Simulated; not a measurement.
AlH₃O and related structures: several calculations on one system

**1. Relaxation**

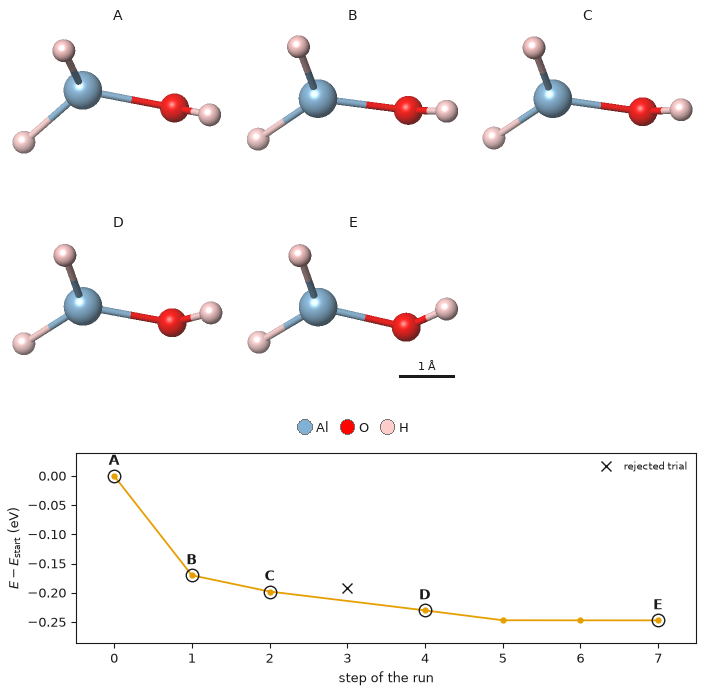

Frames of a relaxation of AlH3O, marked on the history of the run. The picture is a ball-and-stick view, seen from a free direction.

Computed with RKS PBE0-D4/def2-TZVP.

The input:
```yaml
crystal:
  periodic: [false, false, false]
  atoms:
    - {symbol: Al, position_ang: [-1.287339, -0.335068, 0.642636]}
    - {symbol: O, position_ang: [-0.390774, -1.329234, 1.755134]}
    - {symbol: H, position_ang: [-1.600733, -0.940797, -0.802770]}
    - {symbol: H, position_ang: [-2.256542, 0.760001, 1.270951]}
    - {symbol: H, position_ang: [-0.700042, -1.527585, 2.636062]}
basis:
  gaussian: {orbitals: def2-TZVP}
hamiltonian: {xc: pbe0, dispersion: d4}
relax: {f_tol: 0.005, max_steps: 200}
```

Command:
```bash
dft run in.yaml --threads 4 --pin off --events-out ev --progress --plain --max-ram 9574MiB
```

What happens along the run?

The atom that moves furthest after the best rigid fit is H5 (0.26 Å). By element the largest moves are H 0.26 Å, O 0.25 Å, Al 0.22 Å. Some distances before and after: Al1–O2 1.741 → 1.696 Å, Al1–H3 1.598 → 1.577 Å, Al1–H4 1.592 → 1.585 Å. Among the angles between lasting bonds that change: H3–Al1–H4 119.9° → 124.4°, O2–Al1–H4 117.0° → 119.7°. Among other motions, groups turn about Al1–O2 by about 40°. The energy falls by 0.247 eV in 6 accepted moves (7 points after the start). Largest force component: 1.2 eV/Å at the start, 0.0035 eV/Å at the end. The line search rejected the trial step at point 3 of the run, counted from 0. The run took 4.3 s on 4 threads of Arm Neoverse V1, with other jobs on the host. From step 0 to 1: Al1 moves most (0.20 Å), energy −0.170 eV. From step 1 to 2: O and H atoms move most (0.03 Å), energy −0.028 eV. From step 2 to 4: O2 moves most (0.08 Å), energy −0.032 eV. From step 4 to 7: O2 moves most (0.10 Å), energy −0.017 eV.

```csv
step,"E − E(0), eV","largest force component, eV/Å",note
0,0.0000,1.1844,
1,-0.1701,0.7165,
2,-0.1979,0.5108,
3,-0.1923,2.0207,rejected
4,-0.2302,0.3344,
5,-0.2471,0.0531,
6,-0.2472,0.0290,
7,-0.2472,0.0035,
```

**2. Relaxation**

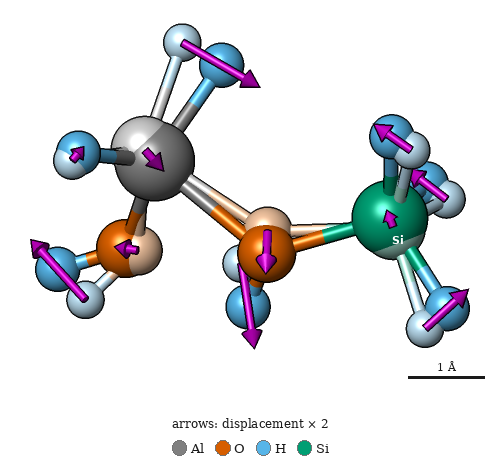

This is a relaxation of AlSiH$_{7}$O$_{2}$ (started from a transition state, displaced along its imaginary mode). The starting structure is drawn faded, the final one solid; purple arrows show the displacements, magnified 2 times. The two geometries are superimposed by the best rigid fit.

The picture is a ball-and-stick view, seen at a tilt.

Computed with RKS PBE0-D4/def2-TZVP.

Input file:
```yaml
crystal:
  periodic: [false, false, false]
  atoms:
    - {symbol: Al, position_ang: [-1.478571, -0.376476, 0.651318]}
    - {symbol: O, position_ang: [-0.277356, -1.235658, 1.645775]}
    - {symbol: H, position_ang: [-2.107540, -1.192555, -0.575118]}
    - {symbol: H, position_ang: [-2.252662, 0.790737, 1.382749]}
    - {symbol: H, position_ang: [0.515138, -0.258039, 0.618633]}
    - {symbol: O, position_ang: [0.274382, 0.279311, 0.038057]}
    - {symbol: Si, position_ang: [1.201022, 0.691135, -1.309434]}
    - {symbol: H, position_ang: [-0.223629, -1.128213, 2.585840]}
    - {symbol: H, position_ang: [0.349930, 1.498779, -2.211605]}
    - {symbol: H, position_ang: [2.357804, 1.476534, -0.837904]}
    - {symbol: H, position_ang: [1.641683, -0.545654, -1.988311]}
basis:
  gaussian: {orbitals: def2-TZVP}
hamiltonian: {xc: pbe0, dispersion: d4}
relax: {f_tol: 0.005, max_steps: 200}
```

Run as
```bash
dft run in.yaml --threads 4 --pin off --events-out ev --progress --plain --max-ram 9574MiB
```

### Which element moves most?

Hydrogen: up to 0.61 Å, against 0.35 Å for oxygen.

### What did the optimiser do to the structure, and how much energy did it gain?

The energy falls by 103.2 kJ/mol in 17 accepted moves (18 points after the start). Largest force component: 9.8 eV/Å at the start, 0.0045 eV/Å at the end. The line search rejected the trial step at point 7 of the run, counted from 0. The largest moves after the best rigid fit, 0.61 Å, are those of H3, H5 and H8. By element the largest moves are H 0.61 Å, O 0.35 Å, Al 0.20 Å, Si 0.13 Å. Some distances before and after: H5–O6 0.827 → 0.973 Å, Al1–O2 1.780 → 1.741 Å, Al1–H4 1.580 → 1.592 Å, Al1–O6 1.970 → 1.981 Å. Among the angles between lasting bonds that change: Al1–O6–Si7 145.0° → 124.3°, Al1–O6–H5 79.9° → 95.4°, O2–Al1–O6 74.6° → 86.5°.

**3. Reaction**

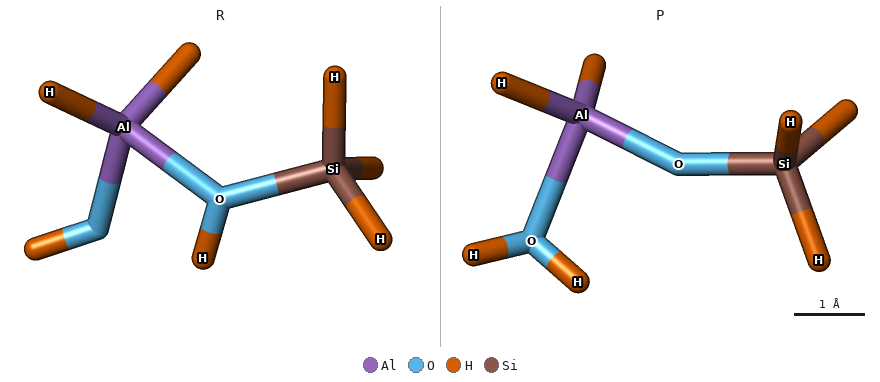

Reactant (R) and product (P) of one elementary step of AlSiH7O2. Style: stick. Shown at a tilt.

Stationary points at PBE0-D4/def2-TZVP, single-point energies with CCSD(T)/CBS, r2SCAN-D4, B3LYP-D4 (def2-TZVPP where no basis is named). The energies are electronic, without zero-point or thermal terms, and both ends are the minima reached downhill from the saddle, with any fragments still in contact. CCSD(T)/CBS stands for a frozen-core estimate: MP2 correlation extrapolated from def2-TZVPP and def2-QZVPP, CCSD(T) minus MP2 from the smaller set.

Question: Predict the saddle point between them and the barrier.

Answer: From R over the saddle to P, a bond forms: H–O (2.12 → 1.29 → 0.97 Å). A bond breaks: H–O (0.97 → 1.16 → 2.37 Å). Bonds that stay but change much: Al–O (1.74 → 1.84 → 2.00 Å), Al–O (1.98 → 1.89 → 1.73 Å). The saddle has one imaginary mode, 858i cm⁻¹. With CCSD(T)/CBS the barrier is 0.26 eV from R and 0.57 eV from P, and P lies 0.31 eV below R.

```tsv
level	barrier from R (eV)	barrier from P (eV)	P less R (eV)
CCSD(T)/CBS	0.26	0.57	−0.31
r2SCAN-D4	0.15	0.47	−0.32
B3LYP-D4	0.21	0.52	−0.31
```

Against CCSD(T)/CBS, B3LYP-D4 comes closest on the barrier from R (−0.05 eV) and r2SCAN-D4 misses most (−0.11 eV).

The saddle point in the same view, with dashed sticks for the bonds that form or break:

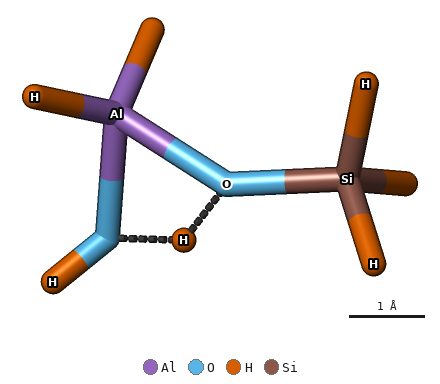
